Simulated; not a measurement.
BClH₅N

```yaml
atoms:
  - { symbol: B, position_ang: [0.0026, -0.1993, 0.2423] }
  - { symbol: Cl, position_ang: [0.2264, 0.8019, 1.8206] }
  - { symbol: H, position_ang: [0.9270, -0.0624, -0.5045] }
  - { symbol: H, position_ang: [-1.0835, -0.0403, -0.2332] }
  - { symbol: N, position_ang: [0.0552, -1.7508, 0.7633] }
  - { symbol: H, position_ang: [-0.0664, -2.4117, -0.0038] }
  - { symbol: H, position_ang: [0.9472, -1.9458, 1.2171] }
  - { symbol: H, position_ang: [-0.6766, -1.9204, 1.4527] }
```

Theory: RKS B3LYP-D4/def2-mTZVP.

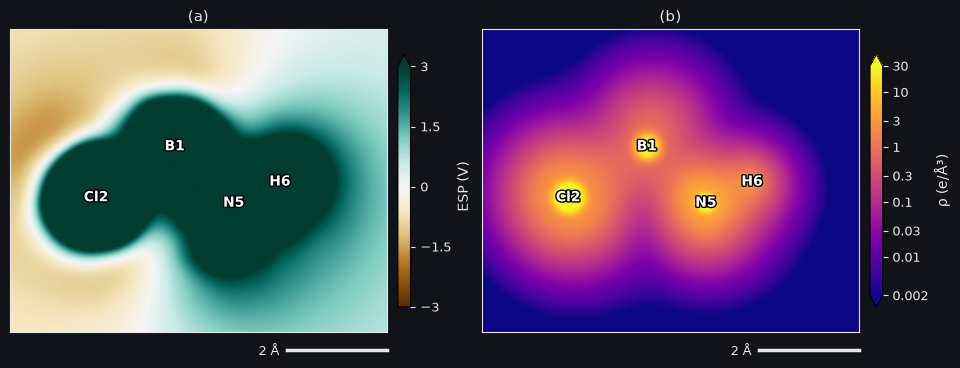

Figure 1. (a) electrostatic potential; (b) total electron density on the plane of atoms Cl2, B1 and N5.

> Describe what can be read from this map.

Atoms in the plane: B, Cl, N and H.
B–N (1.64 Å): ρ at the midpoint is about 1.2 e/Å³.
B–Cl (1.88 Å): ρ at the midpoint is about 1 e/Å³, with its minimum of 0.76 e/Å³ about 0.6 Å from B.
N–H (1.02 Å): ρ at the midpoint is about 2.9 e/Å³.
In this plane, outside the dense part of the molecule, the potential is most negative (−1.6 V) near Cl2.

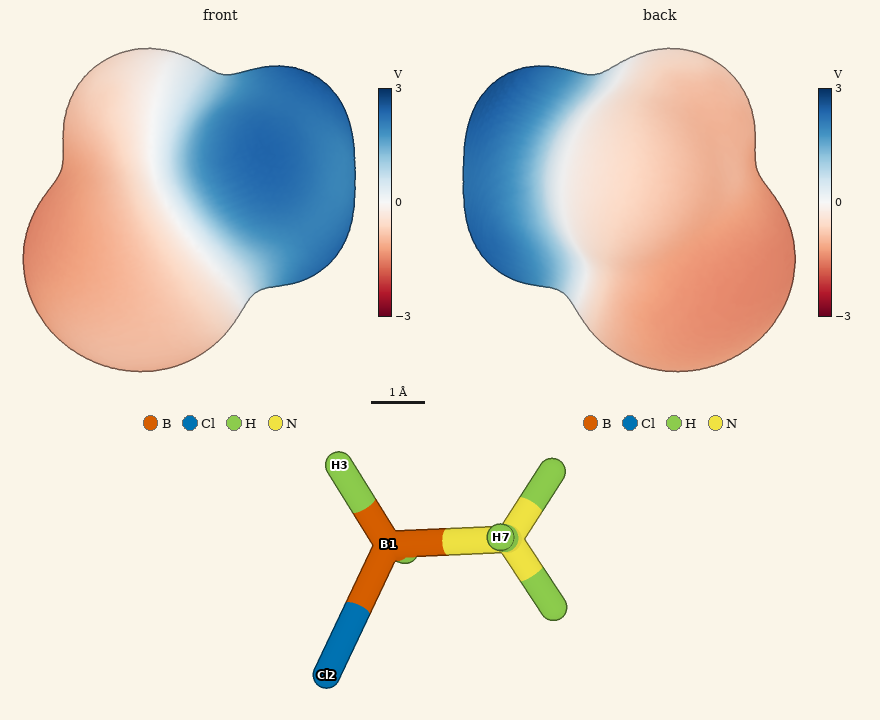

Figure 2. The electrostatic potential painted on the density surface at 0.001 e/bohr³, seen from the front and from behind; the colour scale runs from red (negative) to blue (positive). The bare structure is drawn below in the same view.

> Describe the electrostatic potential map.

The most negative region (about −1.4 V, or −32 kcal/mol for a unit charge) lies over Cl2, the most positive (about +2.6 V, or +60 kcal/mol for a unit charge) over H6.

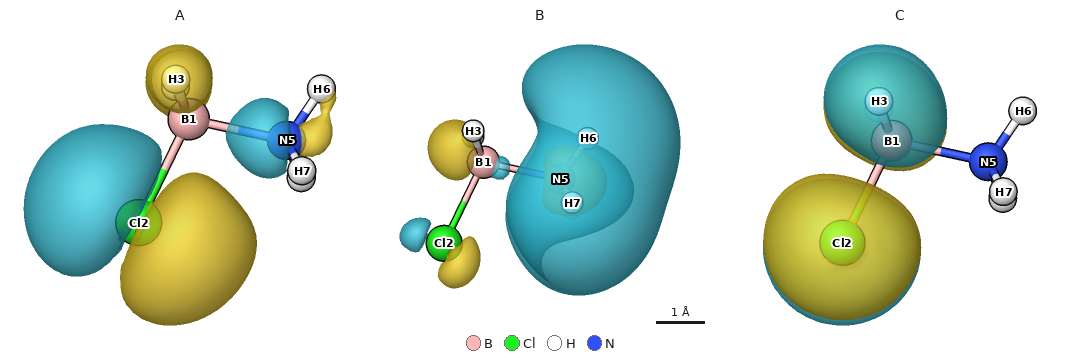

Figure 3. Three frontier orbitals at ±0.08 Å⁻³ᐟ² (yellow and cyan are the two phases), in no order.

> Order the three orbitals by energy and name them.

A is the HOMO−1 (−7.51 eV). Its weight (Hirshfeld) is mainly on Cl2 (about 85 %); largely a lone pair of Cl2. C is the HOMO (−6.98 eV). By Hirshfeld shares it lies mainly on Cl2 (about 70 %), B1 (about 10 %), H3 (about 10 %) and H4 (about 10 %); largely a lone pair of Cl2. B is the LUMO (−0.55 eV). It lies mainly on H6 (about 25 %), H7 (about 20 %), H8 (about 20 %), N5 (about 20 %) and B1 (about 10 %).

> What is the HOMO–LUMO gap?

6.43 eV between the orbital energies.

Time and hardware: the B3LYP-D4/def2-mTZVP relaxation behind this (8 atoms in its input) took 30 s of wall time on one thread of Arm Neoverse V1, with a peak memory of 0.13 GiB. The command was `dft run input.yaml --threads 1 --pin off --max-ram 2048MiB --backend cpu --events-out ev --progress --plain --runs-dir out`. The host was shared, so the time is rough. The program was a development build.
